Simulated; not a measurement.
# Pair distribution of amorphous Ge₂Sb₂Te₅

Amorphous Ge₂Sb₂Te₅ at 5.80 g/cm³. 72 atoms were held at 1600 K for 0.7 ps with the machine-learned potential MACE-MP-0b2 and cooled to 300 K within 2.7 ps, a quench that leaves the atoms little time to order. After that the atoms were relaxed with PBE+D3(BJ) in the fixed cell. The density was set from the start. g(r) compares the number of pairs at each distance with that of a uniform spread of atoms, here smoothed by 0.09 Å.

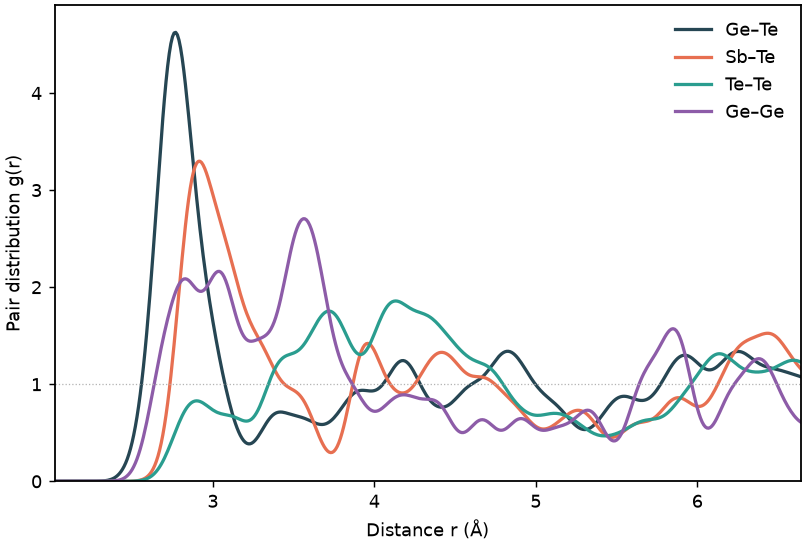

g(r) of Ge–Te peaks at 2.8 Å. Counted to 3.2 Å, a Ge atom has 2.8 Te neighbours on average, and 0.1 Å less makes that 2.6. The Sb–Te bonds average 3.13 Å, with a spread of 0.24 Å. Any cutoff between 3.65 and 3.90 Å counts the same neighbours: 3.62 for each Sb atom on average. The curves end at 6.6 Å, half the width of the periodic box.

Unless a measurement is named, the values are calculated.

The run (relaxation of atoms, PBE+D3(BJ), Ge2Sb2Te5, 72 atoms, k-mesh 1×1×1, cutoff 420 eV) took 11 min on 4 threads of Arm Neoverse V1, shared host.
